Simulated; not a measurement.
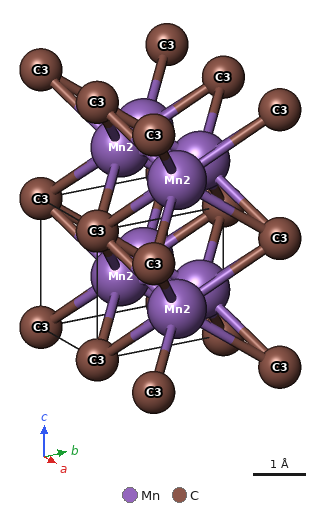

This is the input geometry for a relaxation of a crystal of Mn$_{2}$C (a generated structure, set up in P6/mmm). A ball-and-stick model of the cell of the calculation, repeated 2 × 1 × 2 with one cell outlined, seen slightly off an axis.

Theory: DFT PBE, scalar-relativistic, plane waves, PAW.

Input
```yaml
crystal:
  lattice:
    - [3.6054150984, 0.0, 0.0]
    - [-1.8027075492, 3.1223810664, 0.0]
    - [0.0, 0.0, 2.5269029459]
  atoms:
    - { symbol: Mn, position: [0.3333333333, 0.6666666667, 0.5] }
    - { symbol: Mn, position: [0.6666666667, 0.3333333333, 0.5] }
    - { symbol: C, position: [0.0, 0.0, 0.0] }
basis:
  ecutwfc: 420
kpoints:
  mp_grid: { grid: [12, 12, 18] }
hamiltonian:
  xc: pbe
scf:
  occupations: { method: gaussian, width: 0.1 }
output:
  forces: true
  stress: true
  eigenvalues: true
  write_density: true
  write_potential: true
  elf: true
  volumetric_format: npy
relax:
  adjacent_minimum: "off"
  f_tol: 0.01
  max_steps: 80
  cell: { stress_tol: 0.05 }
```

Command:
```bash
dft run input.yaml --threads 1 --pin off --max-ram 2560MiB --backend cpu --events-out ev --progress --plain --runs-dir out
```

**Where does the relaxation end?**

The atoms keep their places relative to the cell (all moves are under 0.005 Å). The volume changes by −0.2 %, with a = b 3.605 → 3.610 Å (+0.1 %), c 2.527 → 2.515 Å (−0.5 %). Near-neighbour distances that change, for instance: Mn1–Mn1 2.527 → 2.515 Å. The space group stays P6/mmm (No. 191). Over 2 accepted moves (3 points after the start) the energy falls by 0.3 meV per atom. All forces vanish by symmetry, so only the cell relaxes. The pressure goes from −0.20 to 0.00 GPa. At 1 point the geometry stayed and the basis and grid were re-selected for the new cell (energy shift of less than 0.05 meV per atom at most each time). Cost: 38 s on 1 thread of Intel(R) Xeon(R) Platinum 8488C (Sapphire Rapids), on a shared host, peak memory 0.47 GiB.

Final geometry:

```xyz
3
Lattice="3.6100 0.0000 0.0000 -1.8050 3.1264 0.0000 0.0000 0.0000 2.5147" Properties=species:S:1:pos:R:3 pbc="T T T"
Mn    0.0000    2.0842    1.2574
Mn    1.8050    1.0421    1.2574
C    -1.8050    3.1264    2.5147
```
